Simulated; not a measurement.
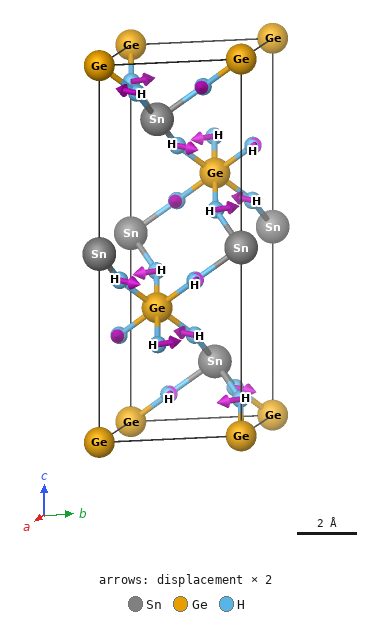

This is a relaxation of crystalline SnGeH6 (built on the MgTiF6-148 type type). The starting structure is drawn; purple arrows show the displacements (the part carried along by the change of the cell is left out), 2 times their true length.

A ball-and-stick model of the conventional cell (3 times the calculation's cell), seen slightly off an axis. Lengths and directions refer to the drawn axes.

Theory: DFT, PBEsol, plane waves, PAW.

Input file:
```yaml
crystal:
  lattice:
    - [2.56415152, 1.48041357, 4.3693125]
    - [-2.56415152, 1.48041357, 4.3693125]
    - [0.0, -2.96082714, 4.3693125]
  atoms:
    - { symbol: Sn, position: [0.5, 0.5, 0.5] }
    - { symbol: Ge, position: [0.0, 0.0, 0.0] }
    - { symbol: H, position: [0.67161765, 0.84245558, 0.24224433] }
    - { symbol: H, position: [0.84245558, 0.24224433, 0.67161765] }
    - { symbol: H, position: [0.75775567, 0.32838235, 0.15754442] }
    - { symbol: H, position: [0.15754442, 0.75775567, 0.32838235] }
    - { symbol: H, position: [0.32838235, 0.15754442, 0.75775567] }
    - { symbol: H, position: [0.24224433, 0.67161765, 0.84245558] }
kpoints:
  mp_grid: { grid: [6, 6, 6] }
hamiltonian:
  xc: pbesol
scf:
  occupations: { method: fermi_dirac, width: 0.03 }
relax:
  f_tol: 0.01
  cell: {}
  max_steps: 120
```

Launched with:
```bash
dft run input.yaml --threads 4 --pin off --max-ram 4608MiB --backend cpu --events-out ev --progress --plain --runs-dir out
```

> Atoms of which element are displaced furthest, and by how much?

Hydrogen: up to 0.46 Å, against 0.00 Å for germanium.

> What happened in the run?

The largest moves relative to the cell, 0.46 Å, are those of H3, H4, H5, H6, H7 and H8. H8 goes roughly along +b. Ge and Sn stay in place. The drawn cell changes as follows: a = b 5.128 → 5.276 Å (+2.9 %), c 13.108 → 12.940 Å (−1.3 %); the volume changes by +4.5 %. Some distances before and after: Ge2–H3 1.841 → 1.749 Å, Sn1–H3 1.941 → 1.983 Å. Bond angles that change, for instance: Sn1–H7–Ge2 153.2° → 179.9°. The space group (tolerance 0.01 Å) goes from R-3 (No. 148) to Fm-3m (No. 225). The energy falls by 0.225 eV per cell of the calculation in 6 accepted moves (8 points after the start). The largest force component goes from 0.33 to 0.00042 eV/Å. Pressure: −1.24 GPa at the start and 0.03 GPa at the end. The line search rejected the trial step at point 3 of the run, counted from 0. At 1 point the geometry stayed and the basis and grid were re-selected for the new cell (energy shift of 4.0 meV per cell of the calculation at most each time).

Timing: the PBEsol relaxation behind this (8 atoms in its input) needed 13 s (wall time) on 4 threads of Arm Neoverse V2, with a peak memory of 0.47 GiB. The host was shared, and the program was a development build.
